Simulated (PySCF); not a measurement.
C$_{9}$H$_{12}$O$_{3}$ (SMILES COC(=O)c1occc1C(C)C)

Input

```
{"job": {"xc": "PBE0", "basis": "6-31G*", "kind": "nmr", "pop": true}, "charge": 0, "multiplicity": 1}
C      3.955922     1.058766     0.940275
O      3.011671     0.161770     0.379309
C      1.722040     0.491191     0.551344
O      1.360012     1.483652     1.140710
C      0.826810    -0.486767    -0.057938
O      1.345944    -1.578702    -0.671863
C      0.319290    -2.288213    -1.138682
C     -0.869246    -1.686944    -0.847141
C     -0.552850    -0.502068    -0.140401
C     -1.503215     0.497973     0.433799
C     -2.007532    -0.009379     1.788843
C     -2.672832     0.760816    -0.513708
H      4.936583     0.658775     0.696111
H      3.830830     2.057254     0.515693
H      3.825023     1.120862     2.022880
H      0.546472    -3.198835    -1.658436
H     -1.844230    -2.044126    -1.106017
H     -0.953067     1.428075     0.598942
H     -1.173960    -0.135892     2.474842
H     -2.703549     0.706628     2.218360
H     -2.515528    -0.964985     1.674268
H     -2.311829     1.057558    -1.495687
H     -3.295070     1.560444    -0.119577
H     -3.289421    -0.128089    -0.623421
```

Launched as:

```sh
OMP_NUM_THREADS=1 python ens_run.py task.json out
```

Geometry: GFN2-xTB.

These are results of PBE0/6-31G*, SCF density, gas phase, non-relativistic (PySCF 2.14.0), not measurements.

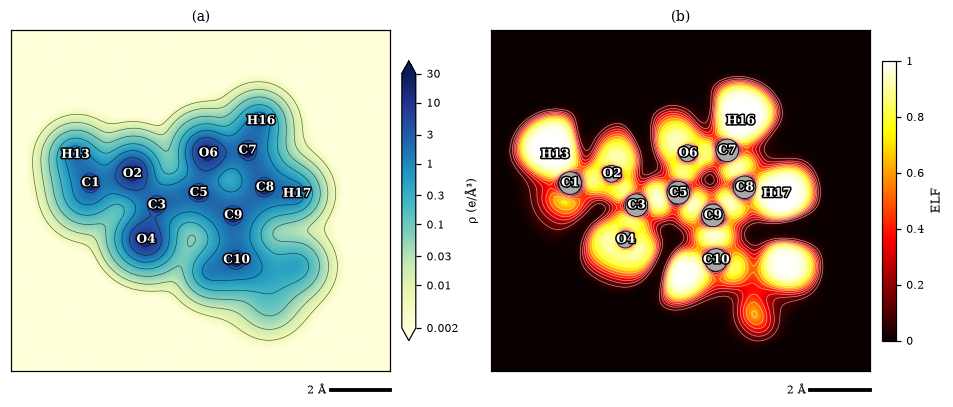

Figure 1. (a) electron density; (b) ELF on the plane of atoms C3, C5 and C9. Grey discs cover the atomic cores in the ELF map.

> Read the bonding off the picture.

The plane passes through C, O and H nuclei.
C–O (1.21 Å): the density is about 3.3 e/Å³ at the midpoint; the ELF peaks at about 0.85 between the atoms: a short, multiple covalent bond.
C–C (1.36 Å): ρ is about 2.2 e/Å³ halfway; the ELF peaks at about 0.95 between the atoms; a covalent bond.
C–H (1.07 Å): the density is about 2 e/Å³ at the midpoint; the ELF climbs to about 1 towards the hydrogen, as it does in any bond to H: an ordinary covalent bond to hydrogen.
C–O (1.33 Å): ρ is about 2.5 e/Å³ halfway; the ELF peaks at about 0.90 between the atoms (a polar covalent bond).
C–C (1.42 Å): the density is about 2 e/Å³ at the midpoint; the ELF peaks at about 0.95 between the atoms; localised, covalent bonding.
The ELF also peaks beside O4, O2 and O6, away from the bonds: lone-pair regions.

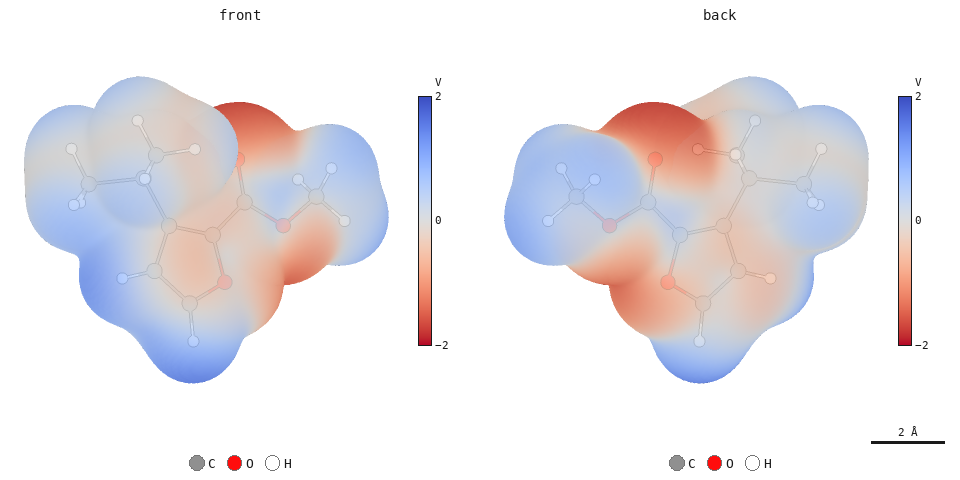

Figure 2. The electrostatic potential painted on the density surface at 0.002 e/bohr³, seen from the front and from behind; the colour scale runs from red (negative) to blue (positive).

> Where is the surface potential most negative and most positive?

The most negative region (about −1.6 V) lies over O4, the most positive (about +1.3 V) over H16. O4 is the likeliest acceptor of a hydrogen bond.

Run time: the PBE0/6-31G* NMR shielding run behind this (24 atoms in its input) took 88 s on one thread of Arm Neoverse N1, with a peak memory of 1 GiB. The host was shared with other jobs.
